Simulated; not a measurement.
# HfSi (CsCl type): from the first guess to the electronic structure, part 2 of 2

Task: find the zero-pressure cell of HfSi (CsCl type) and describe its electrons. The cell was built by placing the elements on the sites of a structure type; the runs don't test whether it is the stable form.

DFT r²SCAN, scalar-relativistic, plane waves, PAW (the target; the first runs use scalar-relativistic PBE). The steps go on from the part before.

### Step 8. A single point with the electronic structure

input.yaml

```yaml
crystal:
  lattice:
    - [3.2714395855, 0.0, 0.0]
    - [0.0, 3.2714395855, 0.0]
    - [0.0, 0.0, 3.2714395855]
  atoms:
    - { symbol: Hf, position: [0.0, 0.0, 0.0] }
    - { symbol: Si, position: [0.5, 0.5, 0.5] }
basis:
  ecutwfc: 500
  ecutrho_ratio: 4
kpoints:
  mp_grid: { grid: [10, 10, 10] }
  band_path:
    path:
      - [[0.0, 0.0, 0.0], [0.0, 0.5, 0.0], [0.5, 0.5, 0.0], [0.0, 0.0, 0.0], [0.5, 0.5, 0.5], [0.0, 0.5, 0.0]]
      - [[0.5, 0.5, 0.5], [0.5, 0.5, 0.0]]
    npoints: 14
hamiltonian:
  xc: r2scan
scf:
  occupations: { method: gaussian, width: 0.05 }
  n_extra_bands: 11
output:
  forces: true
  stress: true
  eigenvalues: true
  populations: true
  dos: { projected: true, de: 0.02, nscf_kmesh: { grid: [15, 15, 15] } }
  bader: true
  write_density: true
  write_potential: true
  elf: true
  volumetric_format: npy
```

The run is started by

```sh
$ dft run input.yaml --threads 2 --pin off --max-ram 2662MiB --backend cpu --events-out ev --progress --plain --runs-dir out
```

The program printed:

```text
Warning: RAYON_NUM_THREADS=2 ignored (pool sized by the plan → 2); use --threads N
scf.n_extra_bands = 11 over 15 filled bands (N_el = 30.0): the run solves 26 bands
Engine: dft, aarch64-unknown-linux-gnu
Pseudopotentials: kind: paw
Pseudopotential: Hf, paw, valence charge 26, recommended cutoff 500 eV (meta_gga), Hf.paw
Pseudopotential: Si, paw, valence charge 4, recommended cutoff 500 eV (meta_gga), Si.paw
Functional definition: r2SCAN
  parameter k0 = 0.174
  parameter k1 = 0.065
  parameter a1 = 4.9479
  exchange = r2scan_x(k0 = k0, k1 = k1, a1 = a1)
  correlation = r2scan_c
Crystal: 2 atoms, lattice volume = 35.012 Å³
Basis set: ecut = 500 eV, 895 PW (Γ), exchange–correlation on 96×96×96 points (64 copies of the dense FFT grid, shifted against one another)
Bands: 26, of which v1, the nominal top of the filled ones, is band 15 counted from 1 (14 counted from 0)
Symmetry: 48 space group operations
Space group: Pm-3m (ITA 221), of the structure as read, at distance tolerance 3.3e-5 Å
k-points: 56 of 1000
Non-local potential: Hf, projectors of the file, l = 0: 3, l = 1: 2, l = 2: 2, l = 3: 3
Non-local potential: Si, projectors of the file, l = 0: 2, l = 1: 2, l = 2: 2
PAW form: soft (Blöchl's): semilocal exchange-correlation on the pseudo side does not see the compensation charge
PAW frozen core: Hf, regenerated for the run's functional (the file was generated under x = pbe(κ = 0.804, μ = 0.2195149727645171), c = pbe(β = 0.06672455060314922))
PAW frozen core: Si, regenerated for the run's functional (the file was generated under x = pbe(κ = 0.804, μ = 0.2195149727645171), c = pbe(β = 0.06672455060314922))
PAW one-centre angular grid: Hf, 974 points (default); XC on 160 Gauss nodes
PAW one-centre angular grid: Si, 302 points (default); XC on 160 Gauss nodes
Initial density: superposition of atomic densities (neutral atoms: chi_scale 0, normalization atom), corrected by the library's trained network
Initial wavefunctions: pseudopotential atomic-orbital guess
Functional: x = r2scan, c = r2scan; τ floored in thin density (d = 2e-4 eV/Å³)
SCF iter   1: F=—  HF=-16372.516622 eV  |F-HF|=—  |Δ(HF+E_count)|=         —  Δρ=8.53e-3  dr2=3.13e-2  dr2_τ=2.30e-2  ethr=1.77e-3  ⟨swp⟩=5.3  Hψ=6556  notcnv=0  defer=36
preconditioner: auto → none  [metal: Δε(μ)=0.012 eV  Ē_g=22.826 eV  σ=0.050 eV  W_gap=0.14  n_scr=6 (ndim 8)  ℏωp=33.2 eV  f_vac=0.000  D(μ)=3.18/eV (n_scr^D=32)  sad-step TF]
SCF iter   2: F=—  HF=-16372.528494 eV  |F-HF|=—  |Δ(HF+E_count)|=   1.19e-2  Δρ=3.04e-3  dr2=2.33e-3  dr2_τ=1.13e-3  ethr=1.04e-4  ⟨swp⟩=2.0  Hψ=3168  notcnv=0  defer=194
SCF iter   3: F=—  HF=-16372.527355 eV  |F-HF|=—  |Δ(HF+E_count)|=   1.14e-3  Δρ=1.86e-3  dr2=7.72e-4  dr2_τ=5.72e-5  ethr=7.78e-6  ⟨swp⟩=2.0  Hψ=1881  notcnv=0  defer=194
SCF iter   4: F=—  HF=-16372.527695 eV  |F-HF|=—  |Δ(HF+E_count)|=   3.40e-4  Δρ=1.03e-3  dr2=1.84e-4  dr2_τ=2.23e-5  ethr=2.57e-6  ⟨swp⟩=2.1  Hψ=1631  notcnv=0  defer=194
SCF iter   5: F=—  HF=-16372.527847 eV  |F-HF|=—  |Δ(HF+E_count)|=   1.51e-4  Δρ=4.35e-4  dr2=3.31e-5  dr2_τ=3.05e-6  ethr=6.12e-7  ⟨swp⟩=2.1  Hψ=1494  notcnv=0  defer=194
SCF iter   6: F=—  HF=-16372.527876 eV  |F-HF|=—  |Δ(HF+E_count)|=   2.93e-5  Δρ=9.05e-5  dr2=1.51e-6  dr2_τ=1.38e-7  ethr=1.10e-7  ⟨swp⟩=2.0  Hψ=2102  notcnv=0  defer=194
SCF iter   7: F=-16372.527877 eV  HF=-16372.527877 eV  |F-HF|=3.23e-9  |Δ(HF+E_count)|=   1.30e-6  Δρ=1.05e-5  dr2=2.00e-8  dr2_τ=1.22e-9  ethr=3.33e-10  ⟨swp⟩=10.4  Hψ=10213  notcnv=0
SCF 1 converged in 7 iterations: F = -16372.527877 eV  dr2 = 2.00e-8
NSCF: frozen V_eff on 86 k-points
NSCF: frozen V_eff on 120 k-points
SCF converged after 7 iterations
Free energy (F): -16372.527877 eV
Harris-Foulkes:  -16372.527877 eV  (|F-HF|=3.23e-9)
Internal energy: -16372.523717 eV  (E = F + TS)
E sigma→0 (E₀):  -16372.525797 eV
Entropy (-TS):   -0.004161 eV (-2.080 meV/atom)
Fermi energy:    17.074029 eV
--- Per-component energies (eV) ---
  E_band       = -7.079636
  E_kinetic    = 466.743190
  E_local      = -5899.646826  (includes V_loc(G=0)·N_el)
  E_nonlocal   = -1224.064497
  E_hartree    = 2779.342110
  E_xc         = -335.873947
  E_vxc        = -345.007024  (∫ρ·V_xc dr)
  E_paw        = -7471.072017  (= ΣΔE_a)
  E_vpaw       = 1419.526991  (= ΣTr[D̂ρ^β])
  E_aug_tail   = 0.000004  (compensation charges beyond the density's cutoff)
  E_vtau       = 16.690426  (kinetic-family band-sum trace: ∫τ·v_τ [+ j·A + Jᵃ·Aᵃ] dr)
  E_ewald      = -4688.196822
  E_core_change = 0.245089  (= ΣΔE_core)
  E_smearing   = -0.004161  (= −TS)
  E_closure    = -0.000000  (closes the sum)
  Σ components = -16372.527877   (vs F -16372.527877, Δ=0.00e0)
--- Forces (eV/Å), atoms counted from 1 ---
  atom   1  Hf    -0.00000000     0.00000000     0.00000000
  atom   2  Si     0.00000000     0.00000000     0.00000000
  max |Σ_I F_I| component: 6.90e-31 eV/Å
--- Stress (GPa, compression-positive) ---
       -0.000136       0.000000       0.000000
        0.000000      -0.000136       0.000000
        0.000000       0.000000      -0.000136
  P = ⅓ Tr σ = -0.0001 GPa (-0.001 kbar)
--- Band table (eV; the first three rows and the last of 56) ---
  k-point 0: bands = ["-46.5411", "-14.4466", "-14.4466", "-14.4466", "5.0181", "5.0181", "5.0181", "5.0266", "5.0368", "5.0368", "5.0368", "5.1847", "15.0463", "15.0463", "19.0597", "19.0597", "19.0597", "21.0496", "21.0496", "21.0496", "24.7010", "27.7478", "27.7478", "33.8576", "33.8576", "33.8576"]
  k-point 1: bands = ["-46.5397", "-14.4835", "-14.4433", "-14.4433", "5.0167", "5.0194", "5.0194", "5.0258", "5.0313", "5.0382", "5.0382", "5.3645", "14.8130", "15.1482", "18.6132", "18.6132", "18.8626", "21.1057", "21.5532", "21.5532", "25.2812", "26.9761", "28.1687", "33.2418", "33.2418", "34.7358"]
  k-point 2: bands = ["-46.5358", "-14.5789", "-14.4347", "-14.4347", "5.0129", "5.0198", "5.0220", "5.0220", "5.0238", "5.0426", "5.0426", "5.8845", "13.9071", "15.4379", "17.8488", "17.8488", "19.0811", "21.2585", "22.5250", "22.5250", "25.4511", "26.0952", "29.6601", "31.4201", "31.4201", "33.7537"]
  k-point 55: bands = ["-46.4959", "-14.7128", "-14.7128", "-14.7128", "4.9722", "5.0259", "5.0259", "5.0259", "5.0431", "5.0431", "5.0431", "12.1322", "12.1322", "12.1322", "12.5453", "20.4336", "20.4336", "20.4336", "23.5168", "23.5168", "26.8489", "26.8489", "26.8489", "27.0022", "37.1090", "37.1090"]
--- Löwdin populations: 2 sites ---
  site symbol       q [e]
     0     Hf     25.7634
     1     Si      4.1440
  spilling = 0.003086 (of n_electrons = 30.000000)
--- Bader charges: 2 sites ---
  site symbol  charge [e]  shift [e]
     0     Hf      1.1854     0.0000
     1     Si     -1.1854     0.0000
  estimated error of the sums over rays = 4.2e-4 e
```

It took 12 s on 2 threads of Arm Neoverse V2, shared host; peak memory 0.41 GiB.

This gives: volume 17.506 Å³/atom, pressure 0.00 GPa, metallic.

From the band file, the three levels under and over the Fermi level at the path's corners (eV, zero at the Fermi level):

```tsv
point	filled	empty
Γ	-11.89 -2.03 -2.03	1.99 1.99 1.99
X	-0.61 -0.48 -0.48	4.63 5.34 5.84
M	-3.39 -3.39 -2.27	1.53 1.53 4.23
R	-4.94 -4.94 -4.53	3.36 3.36 3.36
```

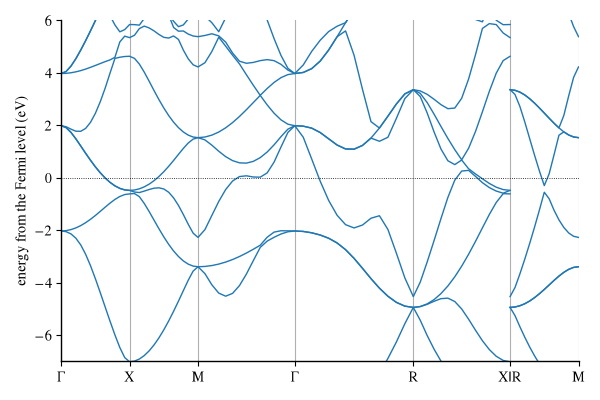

Bands along the path. Levels are joined in order of energy over 14 intervals a leg, so crossings can look like kinks. Deeper bands lie below the window.

The density of states, summed over windows 1 eV wide (Fermi level at zero):

```tsv
from	to	total	Hf 5d	Si 3p	Si 3s
-7	-6	0.18	0.05	0.07	0.04
-6	-5	0.37	0.09	0.19	0.03
-5	-4	1.20	0.42	0.64	0.04
-4	-3	0.96	0.34	0.55	0.03
-3	-2	0.92	0.44	0.42	0.02
-2	-1	0.72	0.39	0.22	0.05
-1	0	1.67	1.03	0.44	0.06
0	1	1.72	1.07	0.50	0.04
1	2	1.14	0.85	0.13	0.01
2	3	1.27	0.84	0.16	0.06
3	4	0.71	0.48	0.08	0.08
4	5	1.03	0.59	0.18	0.15
5	6	1.43	0.83	0.29	0.13
```

Below -7 eV the file holds 1.6 more states, down to its end at -10 eV.

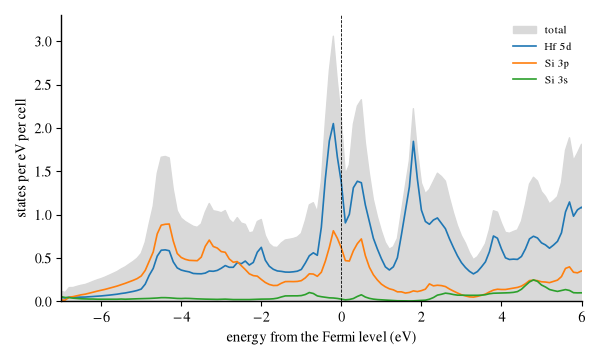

Total and projected density of states, in bins of 0.1 eV; the range shown is -7 to 6 eV.

The projection uses the shells of the potentials' files: it has no valence p orbitals on Hf, so such weight is missing from the shares.

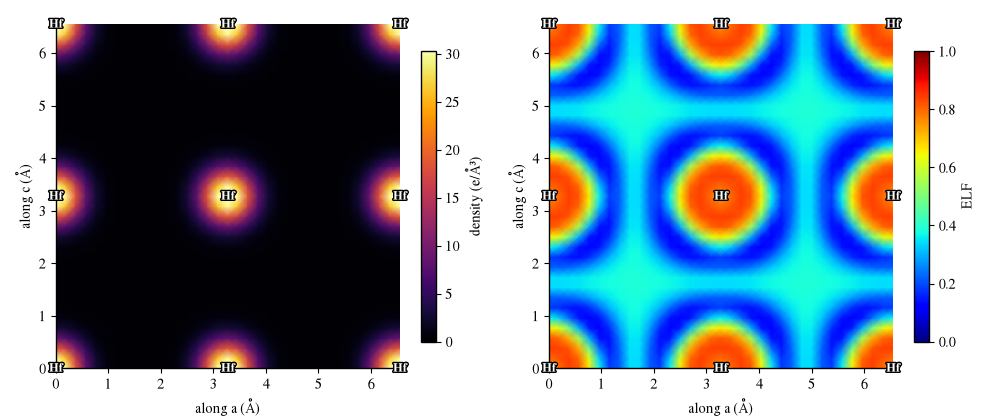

Density (left) and ELF (right) in a lattice plane of the grid's cell (edges 3.27 and 3.27 Å, at 0.000 of the third edge), which holds Hf. Only atoms in the plane are labelled; the density scale stops at 30.27 e/Å³. Both are smooth fields of the valence electrons: close to the nuclei they are not physical.

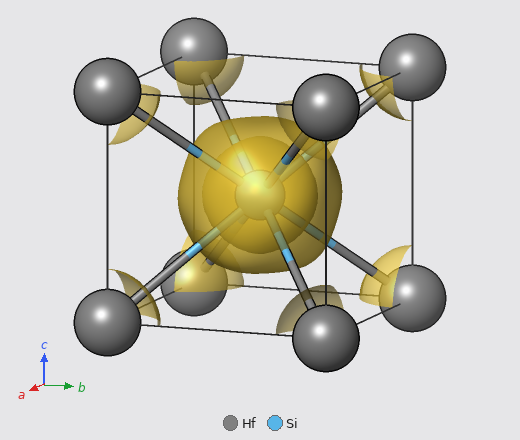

Surface of ELF = 0.68, drawn in one cell.

Outside the cores ELF peaks at 0.74 in the shell around Si, 1.0 Å from Si.

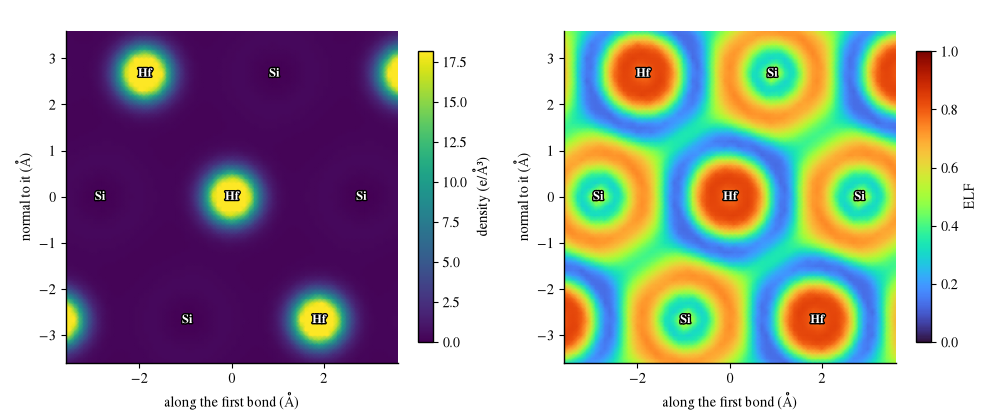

Density and ELF in the plane through atom 1 (Hf) and two of its nearest Si neighbours; the density scale stops at 18.16 e/Å³.

### Step 9. What came out

The summary covers parts 1 to 2. Changes of volume or cell count from the first structure of part 1.

| quantity | value |
| --- | --- |
| space group | Pm-3m (No. 221) |
| conventional cell | a = 3.271 Å, b = 3.271 Å, c = 3.271 Å, α = 90.00°, β = 90.00°, γ = 90.00° |
| volume | 17.506 Å³/atom |
| pressure | 0.00 GPa |
| gap | none (metal) |
| states at the Fermi level | about 2 per eV per cell |
| Bader charges | Hf +1.19; Si -1.19 e |
| highest ELF outside the cores | 0.74, about 1.0 Å from Si |

What this shows: Over the 5 runs shown the cell moved from 17.88 to 17.51 Å³/atom, a change of -2.1 %, where the pressure is zero within 0.01 GPa. Bands cross the Fermi level, so it is a metal at this level; the largest share of the states at the Fermi level is Hf 5d (67 % of the projected weight, then Si 3p with 29 %). The Bader partition leaves Hf most positive, at +1.19 e. Spin–orbit coupling is left out, though the cell holds Hf; in elements this heavy it can shift levels and gaps by tenths of an eV. A separate test found that a distortion of this cell lowers its energy, so it is no minimum.
